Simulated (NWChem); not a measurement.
# Run report: AsH3, energy and gradient calculation

- system: AsH3, SMILES [AsH3]
- method: B3LYP/pcseg-2, RKS (NWChem 7.3.0)

The geometry comes from this level: PBE0-D4/def2-TZVP.

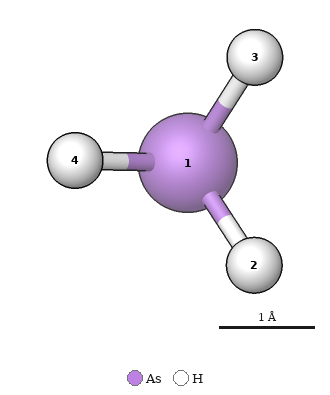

The structure as given in the input (ball-and-stick view, seen at a tilt; atoms are numbered from 1 in the order of the input). Bond lengths as drawn: As–H 1.52 Å.

## Results in brief

```tsv
quantity	value
outcome	converged
total energy	−2237.757620 hartree
basis functions	85
largest force	0.059 eV/Å
HOMO	−7.67 eV
LUMO	0.18 eV
dipole moment	0.26 D
hardware	1 thread of Intel Xeon (Sapphire Rapids), 16 GiB of memory available, shared host
wall time	29 s
peak memory	0.14 GiB
```

## Input
```python
from ase.io import read
from ase.calculators.nwchem import NWChem

system = read('sp.xyz')

calc = NWChem(
    label='sp',
    theory='dft',
    memory='2200 mb',
    basis='pcseg-2',
    basispar='spherical bse',
    dft={'xc': 'b3lyp', 'mult': '1', 'grid': 'xfine', 'convergence': 'energy 1e-08', 'iterations': '100', 'mulliken': None},
)
system.calc = calc

forces = system.get_forces()
e = system.get_potential_energy()
print(f"E = {e:.6f} eV")
print("forces (eV/A):")
for s, f in zip(system.symbols, forces):
    print(f"{s:2s} {f[0]:10.5f} {f[1]:10.5f} {f[2]:10.5f}")
print("dipole (e A):", system.get_dipole_moment().round(4))
```

## File sp.xyz
```
4
AsH3 gradient
As    -0.215800     0.487600    -0.346000
H      0.349900     0.630300     1.059400
H     -1.068000    -0.705500     0.061100
H      0.933900    -0.412500    -0.774500
```

## File sp.nwi
```
title "sp"

permanent_dir sp

scratch_dir sp

start sp

geometry units angstrom nocenter noautosym noautoz
  As -2.1579999999999999e-01 4.8759999999999998e-01 -3.4599999999999997e-01
  H  3.4989999999999999e-01 6.3029999999999997e-01 1.0593999999999999e+00
  H  -1.0680000000000001e+00 -7.0550000000000002e-01 6.1100000000000002e-02
  H  9.3389999999999995e-01 -4.1249999999999998e-01 -7.7449999999999997e-01
end

memory 2200 mb

basis spherical bse noprint
   * library pcseg-2
end

dft
  xc b3lyp
  mult 1
  grid xfine
  convergence energy 1e-08
  iterations 100
  mulliken
end

task dft gradient
```

Run as:
```bash
export ASE_NWCHEM_COMMAND="nwchem PREFIX.nwi > PREFIX.nwo"
python run.py
```

## Log
```
E = -60892.486420 eV
forces (eV/A):
As   -0.01944    0.04515   -0.03214
H     0.01897    0.02000    0.05230
H    -0.04386   -0.03934    0.00828
H     0.04433   -0.02581   -0.02849
dipole (e A): [ 0.0185 -0.0419  0.0297]
```

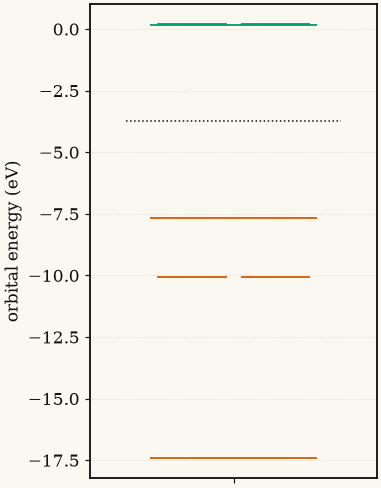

Orbital energies near the frontier; the dotted line parts filled from empty levels, and levels within 0.02 eV of each other stand side by side. Highest filled −7.67 eV, lowest empty 0.18 eV, 7.85 eV apart.

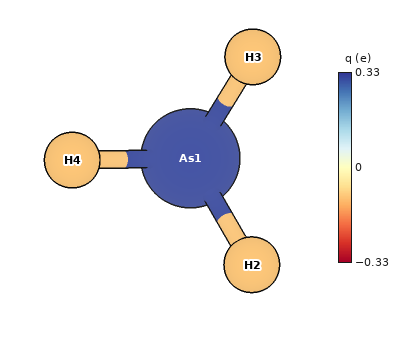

Löwdin charges, as the colour of each atom (ball-and-stick view, seen on its broad side; atoms are numbered from 1 in the order of the input). By element: As +0.31 and H −0.10 e.
